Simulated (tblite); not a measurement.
Geometry relaxation, with input and output: C3H12OSeSi2

The run: geometry relaxation of C3H12OSeSi2, SMILES CC(C)[SiH2]O[SiH2][SeH]. Method and program: GFN2-xTB geometry optimisation, gas phase (tblite 0.8.0).

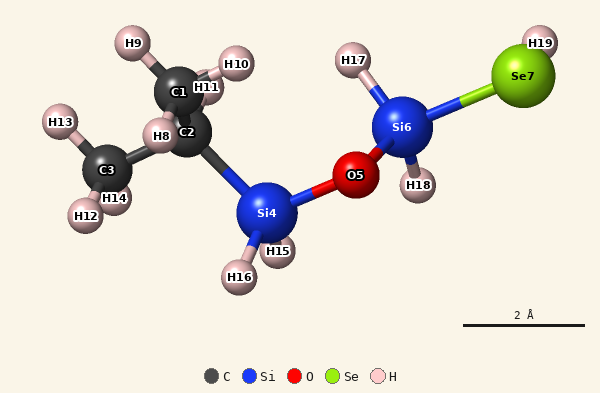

Figure 1. The starting structure (ball-and-stick view, seen at a tilt; atoms are numbered from 1 in the order of the input).

**Results in brief**

| quantity | value |
| --- | --- |
| outcome | converged |
| total energy | −636.1780 eV |
| hardware | 1 CPU thread, shared host |
| wall time | 4.8 s |
| peak memory | 0.22 GiB |

**The input**
```
{"job": {"xc": "GFN2-xTB", "basis": "xTB", "kind": "relax"}, "charge": 0, "multiplicity": 1}
C     -1.627800     1.188200     0.352400
C     -1.117100    -0.170900    -0.100900
C     -2.207200    -1.235100    -0.021600
Si     0.346200    -0.688600     0.972100
O      1.552800     0.531400     1.004700
Si     2.456500     0.351500    -0.456600
Se     4.122700     1.916400    -0.495900
H     -1.980500     1.159800     1.411700
H     -2.477800     1.500500    -0.293500
H     -0.839600     1.954800     0.269000
H     -0.763000    -0.099500    -1.143400
H     -2.597600    -1.345800     1.016300
H     -3.067500    -0.938700    -0.673200
H     -1.825600    -2.213200    -0.378000
H      0.880900    -1.976300     0.513700
H     -0.138900    -0.890700     2.367600
H      1.601400     0.563500    -1.624900
H      3.072400    -0.990600    -0.511800
H      4.600000     1.392400    -1.848800
```

The first line tells a small driver script what to run in tblite; the rest is the geometry in Å.

Launched with:
```bash
OMP_NUM_THREADS=1 python <driver script> task.json out
```

**What the program printed**
```
step      E/eV     max force
  0    -635.28478    3.045
  1    -635.52609    2.017
  2    -635.66222    1.267
  3    -635.69659    0.666
  4    -635.73760    0.441
  5    -635.75139    0.376
  6    -635.78747    0.373
  7    -635.80454    0.344
  8    -635.82210    0.338
  9    -635.83786    0.316
 10    -635.85802    0.341
 11    -635.87948    0.448
 12    -635.90415    0.479
 13    -635.92748    0.325
 14    -635.94329    0.261
 15    -635.95654    0.295
 16    -635.97229    0.435
 17    -635.98878    0.449
 18    -636.00534    0.309
 19    -636.01878    0.220
 20    -636.02739    0.234
 21    -636.03376    0.245
 22    -636.03937    0.217
 23    -636.04476    0.208
 24    -636.05144    0.232
 25    -636.05803    0.159
 26    -636.06187    0.128
 27    -636.06401    0.137
 28    -636.06709    0.141
 29    -636.06961    0.137
 30    -636.07188    0.132
 31    -636.07349    0.094
 32    -636.07507    0.088
 33    -636.07659    0.116
 34    -636.07782    0.120
 35    -636.07890    0.096
 36    -636.08001    0.087
 37    -636.08109    0.079
 38    -636.08207    0.077
 39    -636.08281    0.051
 40    -636.08336    0.091
 41    -636.08388    0.084
 42    -636.08447    0.048
 43    -636.08483    0.043
 44    -636.08510    0.037
 45    -636.08510    0.037
 46    -636.08521    0.031
 47    -636.08550    0.043
 48    -636.08560    0.039
 49    -636.08577    0.028
 50    -636.08587    0.028
 51    -636.08602    0.038
 52    -636.08615    0.039
 53    -636.08628    0.029
 54    -636.08640    0.026
 55    -636.08654    0.030
 56    -636.08670    0.036
 57    -636.08690    0.037
 58    -636.08710    0.035
 59    -636.08731    0.038
 60    -636.08754    0.042
 61    -636.08779    0.042
 62    -636.08806    0.043
 63    -636.08833    0.046
 64    -636.08862    0.061
 65    -636.08901    0.067
 66    -636.08953    0.076
 67    -636.09010    0.061
 68    -636.09057    0.055
 69    -636.09090    0.043
 70    -636.09125    0.054
 71    -636.09174    0.065
 72    -636.09244    0.072
 73    -636.09327    0.076
 74    -636.09405    0.071
 75    -636.09482    0.076
 76    -636.09555    0.070
 77    -636.09619    0.059
 78    -636.09685    0.057
 79    -636.09764    0.072
 80    -636.09855    0.090
 81    -636.09941    0.069
 82    -636.09987    0.056
 83    -636.10029    0.059
 84    -636.10066    0.055
 85    -636.10163    0.046
 86    -636.10199    0.041
 87    -636.10248    0.047
 88    -636.10287    0.053
 89    -636.10350    0.054
 90    -636.10427    0.067
 91    -636.10502    0.054
 92    -636.10550    0.036
 93    -636.10579    0.036
 94    -636.10604    0.040
 95    -636.10634    0.047
 96    -636.10664    0.056
 97    -636.10699    0.046
 98    -636.10736    0.040
 99    -636.10766    0.046
100    -636.10812    0.057
101    -636.10860    0.058
102    -636.10904    0.047
103    -636.10944    0.045
104    -636.10989    0.054
105    -636.11038    0.057
106    -636.11081    0.045
107    -636.11114    0.042
108    -636.11140    0.042
109    -636.11172    0.038
110    -636.11208    0.034
111    -636.11252    0.039
112    -636.11280    0.041
113    -636.11317    0.035
114    -636.11351    0.042
115    -636.11381    0.042
116    -636.11407    0.035
117    -636.11435    0.037
118    -636.11468    0.047
119    -636.11496    0.045
120    -636.11518    0.027
121    -636.11530    0.021
122    -636.11537    0.020
123    -636.11544    0.019
124    -636.11552    0.014
125    -636.11557    0.019
126    -636.11561    0.015
127    -636.11564    0.013
128    -636.11568    0.013
129    -636.11574    0.014
130    -636.11579    0.014
131    -636.11583    0.013
132    -636.11587    0.017
133    -636.11594    0.025
134    -636.11604    0.027
135    -636.11616    0.023
136    -636.11629    0.023
137    -636.11643    0.028
138    -636.11663    0.046
139    -636.11691    0.054
140    -636.11725    0.057
141    -636.11763    0.056
142    -636.11810    0.065
143    -636.11885    0.098
144    -636.11952    0.094
145    -636.12103    0.077
146    -636.12203    0.084
147    -636.12315    0.093
148    -636.12407    0.130
149    -636.12588    0.099
150    -636.12743    0.082
151    -636.13007    0.135
152    -636.13119    0.157
153    -636.13351    0.131
154    -636.13645    0.135
155    -636.13886    0.140
156    -636.14111    0.154
157    -636.14481    0.167
158    -636.14748    0.100
159    -636.15032    0.096
160    -636.15262    0.114
161    -636.15470    0.135
162    -636.15630    0.107
163    -636.15772    0.090
164    -636.15884    0.062
165    -636.15972    0.060
166    -636.16060    0.070
167    -636.16141    0.072
168    -636.16198    0.057
169    -636.16249    0.055
170    -636.16300    0.051
171    -636.16346    0.048
172    -636.16384    0.042
173    -636.16417    0.043
174    -636.16450    0.044
175    -636.16488    0.048
176    -636.16526    0.045
177    -636.16558    0.041
178    -636.16586    0.048
179    -636.16618    0.044
180    -636.16657    0.058
181    -636.16707    0.061
182    -636.16757    0.053
183    -636.16804    0.063
184    -636.16853    0.060
185    -636.16911    0.053
186    -636.16968    0.052
187    -636.17013    0.054
188    -636.17043    0.038
189    -636.17070    0.032
190    -636.17095    0.034
191    -636.17121    0.038
192    -636.17141    0.033
193    -636.17161    0.033
194    -636.17185    0.033
195    -636.17217    0.052
196    -636.17251    0.052
197    -636.17279    0.032
198    -636.17298    0.027
199    -636.17312    0.026
200    -636.17322    0.027
201    -636.17330    0.021
202    -636.17338    0.017
203    -636.17348    0.018
204    -636.17360    0.022
205    -636.17370    0.019
206    -636.17376    0.018
207    -636.17381    0.015
208    -636.17387    0.017
209    -636.17395    0.021
210    -636.17405    0.021
211    -636.17413    0.021
212    -636.17420    0.020
213    -636.17427    0.021
214    -636.17435    0.027
215    -636.17445    0.023
216    -636.17452    0.021
217    -636.17458    0.019
218    -636.17464    0.015
219    -636.17469    0.017
220    -636.17475    0.020
221    -636.17480    0.022
222    -636.17486    0.021
223    -636.17492    0.019
224    -636.17498    0.018
225    -636.17504    0.023
226    -636.17510    0.021
227    -636.17516    0.018
228    -636.17521    0.015
229    -636.17525    0.014
230    -636.17530    0.016
231    -636.17536    0.021
232    -636.17544    0.021
233    -636.17551    0.022
234    -636.17557    0.020
235    -636.17563    0.018
236    -636.17572    0.024
237    -636.17579    0.024
238    -636.17585    0.014
239    -636.17589    0.015
240    -636.17592    0.012
241    -636.17595    0.013
242    -636.17598    0.016
243    -636.17601    0.014
244    -636.17604    0.012
245    -636.17606    0.010
246    -636.17608    0.009
247    -636.17609    0.011
248    -636.17612    0.011
249    -636.17614    0.012
250    -636.17617    0.013
251    -636.17619    0.014
252    -636.17621    0.014
253    -636.17623    0.014
254    -636.17626    0.013
255    -636.17629    0.013
256    -636.17633    0.015
257    -636.17638    0.022
258    -636.17644    0.025
259    -636.17650    0.017
260    -636.17655    0.013
261    -636.17658    0.015
262    -636.17662    0.022
263    -636.17668    0.031
264    -636.17675    0.027
265    -636.17680    0.020
266    -636.17683    0.010
267    -636.17684    0.008
268    -636.17686    0.011
269    -636.17688    0.010
270    -636.17689    0.010
271    -636.17690    0.008
272    -636.17692    0.007
273    -636.17693    0.009
274    -636.17695    0.010
275    -636.17696    0.011
276    -636.17698    0.010
277    -636.17699    0.011
278    -636.17701    0.014
279    -636.17703    0.013
280    -636.17706    0.010
281    -636.17708    0.009
282    -636.17709    0.011
283    -636.17710    0.009
284    -636.17712    0.009
285    -636.17714    0.013
286    -636.17716    0.012
287    -636.17718    0.013
288    -636.17720    0.012
289    -636.17722    0.009
290    -636.17723    0.009
291    -636.17724    0.008
292    -636.17726    0.010
293    -636.17728    0.009
294    -636.17729    0.009
295    -636.17731    0.010
296    -636.17733    0.012
297    -636.17735    0.017
298    -636.17738    0.017
299    -636.17740    0.012
300    -636.17743    0.013
301    -636.17745    0.015
302    -636.17749    0.019
303    -636.17753    0.019
304    -636.17758    0.015
305    -636.17761    0.014
306    -636.17765    0.016
307    -636.17769    0.015
308    -636.17773    0.013
309    -636.17776    0.010
310    -636.17779    0.010
311    -636.17782    0.011
312    -636.17784    0.009
313    -636.17786    0.012
314    -636.17788    0.008
315    -636.17789    0.008
316    -636.17791    0.008
317    -636.17792    0.008
318    -636.17793    0.007
319    -636.17794    0.005
320    -636.17794    0.005
321    -636.17795    0.004
322    -636.17795    0.004
323    -636.17795    0.005
324    -636.17796    0.004
325    -636.17796    0.003
```

**Trajectory as extended XYZ (Å, eV, eV/Å), 6 of the 12 frames kept, from step=0 to step=325**
```
19
Properties=species:S:1:pos:R:3:forces:R:3 step=0 energy=-635.28478
C    -1.6278    1.1882    0.3524   -0.5750   0.5440   0.0490
C    -1.1171   -0.1709   -0.1009    0.3090  -0.1440   0.0590
C    -2.2072   -1.2351   -0.0216   -0.7090  -0.1340  -0.2580
Si    0.3462   -0.6886    0.9721    0.4040   0.5470   1.2970
O     1.5528    0.5314    1.0047    0.0430  -1.8830  -2.3930
Si    2.4565    0.3515   -0.4566   -0.3040   0.4720   1.4850
Se    4.1227    1.9164   -0.4959   -0.0380  -0.6120  -0.7930
H    -1.9805    1.1598    1.4117    0.2720  -0.0100  -0.8610
H    -2.4778    1.5005   -0.2935    0.4360  -0.0880   0.4700
H    -0.8396    1.9548    0.2690   -0.3450  -0.3400   0.0840
H    -0.7630   -0.0995   -1.1434   -0.3270   0.0520   0.1480
H    -2.5976   -1.3458    1.0163    0.3940   0.0500  -0.7880
H    -3.0675   -0.9387   -0.6732    0.6000  -0.3040   0.5050
H    -1.8256   -2.2132   -0.3780   -0.2950   0.5830   0.3140
H     0.8809   -1.9763    0.5137    0.0660   0.1550  -0.0090
H    -0.1389   -0.8907    2.3676    0.4310   0.3120  -0.4230
H     1.6014    0.5635   -1.6249    0.0450   0.0370   0.0970
H     3.0724   -0.9906   -0.5118   -0.1180   0.3500   0.0710
H     4.6000    1.3924   -1.8488   -0.2880   0.4130   0.9460
19
Properties=species:S:1:pos:R:3:forces:R:3 step=59 energy=-636.08731
C    -1.6739    1.1751    0.3529    0.0060  -0.0100  -0.0080
C    -1.1865   -0.2211   -0.0373   -0.0130  -0.0120  -0.0020
C    -2.3400   -1.2186    0.0352   -0.0100  -0.0060   0.0020
Si    0.2979   -0.7641    1.0310   -0.0150  -0.0300  -0.0180
O     1.6455   -0.0757    0.4213   -0.0060  -0.0070   0.0140
Si    2.6442    0.1737   -0.8131   -0.0080  -0.0140   0.0000
Se    3.9136    1.9114   -0.1065    0.0050   0.0140   0.0110
H    -2.0752    1.1655    1.3650    0.0200   0.0180  -0.0130
H    -2.4622    1.5144   -0.3190    0.0140  -0.0090  -0.0060
H    -0.8559    1.8916    0.3121   -0.0230   0.0140   0.0070
H    -0.8538   -0.1769   -1.0825   -0.0070   0.0070   0.0060
H    -2.7119   -1.3005    1.0544    0.0050   0.0080   0.0060
H    -3.1644   -0.9025   -0.6028   -0.0030   0.0150   0.0100
H    -2.0205   -2.2063   -0.2889    0.0020  -0.0040   0.0090
H     0.4936   -2.2127    0.9491    0.0250   0.0210   0.0040
H     0.2549   -0.2530    2.3972    0.0050  -0.0100  -0.0180
H     1.8958    0.5504   -2.0068   -0.0050   0.0170  -0.0160
H     3.4617   -1.0153   -1.0116    0.0130  -0.0140   0.0050
H     4.7273    1.9738   -1.2909   -0.0050   0.0020   0.0080
19
Properties=species:S:1:pos:R:3:forces:R:3 step=118 energy=-636.11468
C    -1.5004    1.1361    0.0724   -0.0020  -0.0010  -0.0050
C    -1.2983   -0.3693   -0.1049   -0.0160   0.0090  -0.0050
C    -2.5204   -1.1309    0.4026   -0.0120   0.0050  -0.0210
Si    0.2843   -0.9813    0.7581   -0.0130  -0.0030  -0.0250
O     1.5462   -0.1380    0.1735    0.0120   0.0180   0.0130
Si    2.7281    0.3019   -0.8168    0.0100  -0.0380  -0.0250
Se    3.7024    2.0479    0.2554    0.0050   0.0180  -0.0050
H    -1.6409    1.3833    1.1225   -0.0020  -0.0020   0.0110
H    -2.3781    1.4768   -0.4766   -0.0070  -0.0140   0.0020
H    -0.6363    1.6855   -0.2937    0.0190   0.0090   0.0000
H    -1.2089   -0.5626   -1.1814   -0.0020  -0.0140   0.0070
H    -2.6675   -0.9520    1.4663   -0.0010  -0.0040  -0.0310
H    -3.4181   -0.8121   -0.1258   -0.0120   0.0100   0.0230
H    -2.4008   -2.2014    0.2520    0.0090   0.0020   0.0110
H     0.5507   -2.3842    0.4418   -0.0050  -0.0230   0.0080
H     0.2979   -0.6966    2.1887    0.0130   0.0090   0.0240
H     2.1660    0.7367   -2.0912   -0.0020   0.0090   0.0150
H     3.6703   -0.8028   -0.9417    0.0140   0.0070  -0.0090
H     4.7140    2.2723   -0.7426   -0.0080   0.0020   0.0110
19
Properties=species:S:1:pos:R:3:forces:R:3 step=206 energy=-636.17376
C    -1.1838    1.0776   -0.1760    0.0000   0.0000  -0.0080
C    -1.2710   -0.4486   -0.1405    0.0070  -0.0020  -0.0050
C    -2.4847   -0.8883    0.6756    0.0060   0.0020  -0.0070
Si    0.3296   -1.2377    0.5273    0.0010  -0.0080   0.0030
O     1.5633   -0.8309   -0.4655   -0.0050  -0.0010   0.0080
Si    2.6590    0.2531   -0.9162   -0.0020   0.0000   0.0030
Se    2.7216    1.8727    0.6868   -0.0030   0.0010  -0.0010
H    -1.0806    1.4830    0.8290    0.0060  -0.0060   0.0040
H    -2.0808    1.5033   -0.6243   -0.0140   0.0090   0.0080
H    -0.3264    1.4025   -0.7631    0.0090   0.0010  -0.0040
H    -1.4191   -0.7931   -1.1715   -0.0130  -0.0070   0.0040
H    -2.3995   -0.5403    1.7028    0.0010  -0.0050  -0.0030
H    -3.4022   -0.4797    0.2537    0.0050   0.0070   0.0040
H    -2.5702   -1.9724    0.6917    0.0120   0.0010  -0.0030
H     0.3378   -2.6942    0.4320   -0.0010   0.0040   0.0000
H     0.6591   -0.7413    1.8642   -0.0100   0.0010   0.0030
H     2.2193    0.8521   -2.1704    0.0040  -0.0080  -0.0050
H     3.9377   -0.4409   -0.9630   -0.0070   0.0040  -0.0020
H     3.7812    2.6323    0.0862    0.0030   0.0060   0.0030
19
Properties=species:S:1:pos:R:3:forces:R:3 step=265 energy=-636.17680
C    -1.1201    1.0543   -0.2280   -0.0020   0.0040   0.0050
C    -1.2802   -0.4639   -0.1529   -0.0120  -0.0090   0.0050
C    -2.4569   -0.8281    0.7504   -0.0030   0.0000   0.0050
Si    0.3145   -1.3187    0.4451    0.0020  -0.0040   0.0190
O     1.5650   -0.8407   -0.4908   -0.0020  -0.0050  -0.0030
Si    2.6469    0.2789   -0.8845   -0.0040   0.0030  -0.0050
Se    2.4886    1.9694    0.6359    0.0030   0.0040  -0.0020
H    -0.8745    1.4661    0.7507    0.0050   0.0020  -0.0120
H    -2.0411    1.5245   -0.5719    0.0020  -0.0050   0.0030
H    -0.3238    1.3228   -0.9211   -0.0040   0.0050   0.0110
H    -1.5162   -0.8221   -1.1622    0.0010   0.0040  -0.0070
H    -2.2824   -0.4776    1.7655   -0.0040  -0.0030  -0.0100
H    -3.3776   -0.3719    0.3878    0.0070  -0.0070   0.0020
H    -2.5985   -1.9063    0.7844    0.0040   0.0130  -0.0010
H     0.3116   -2.7613    0.2261   -0.0020  -0.0030  -0.0010
H     0.6293   -0.9404    1.8242   -0.0010   0.0010  -0.0110
H     2.2946    0.7860   -2.2046    0.0010   0.0020  -0.0070
H     3.9587   -0.3425   -0.7834    0.0100  -0.0030   0.0050
H     3.6523    2.6808    0.1883   -0.0010   0.0020   0.0040
19
Properties=species:S:1:pos:R:3:forces:R:3 step=325 energy=-636.17796
C    -1.1400    1.0782   -0.1582    0.0000   0.0010   0.0000
C    -1.2878   -0.4432   -0.1449   -0.0030   0.0010   0.0010
C    -2.4670   -0.8527    0.7351   -0.0010   0.0000   0.0010
Si    0.3100   -1.3085    0.4293   -0.0010   0.0000  -0.0010
O     1.5506   -0.8195   -0.5139    0.0020  -0.0010   0.0000
Si    2.6813    0.2544   -0.8974    0.0020   0.0020   0.0000
Se    2.4132    2.0759    0.4481    0.0000   0.0000   0.0000
H    -0.8913    1.4538    0.8340    0.0000   0.0000  -0.0010
H    -2.0666    1.5542   -0.4781    0.0000  -0.0010   0.0000
H    -0.3501    1.3817   -0.8442    0.0000   0.0010   0.0000
H    -1.5139   -0.7612   -1.1700   -0.0010  -0.0010   0.0020
H    -2.3063   -0.5340    1.7626    0.0020   0.0000  -0.0010
H    -3.3907   -0.3974    0.3799    0.0020  -0.0010  -0.0020
H    -2.5938   -1.9329    0.7320   -0.0020   0.0010  -0.0010
H     0.2986   -2.7487    0.1923    0.0000  -0.0010   0.0000
H     0.6368   -0.9513    1.8103    0.0000   0.0010   0.0000
H     2.4470    0.6335   -2.2845    0.0000   0.0000   0.0010
H     3.9779   -0.3475   -0.6204   -0.0010  -0.0010   0.0000
H     3.6822    2.6746    0.1469    0.0010   0.0000   0.0000
```

Hardware: one thread of Arm Neoverse N1. The machine was shared with other jobs.
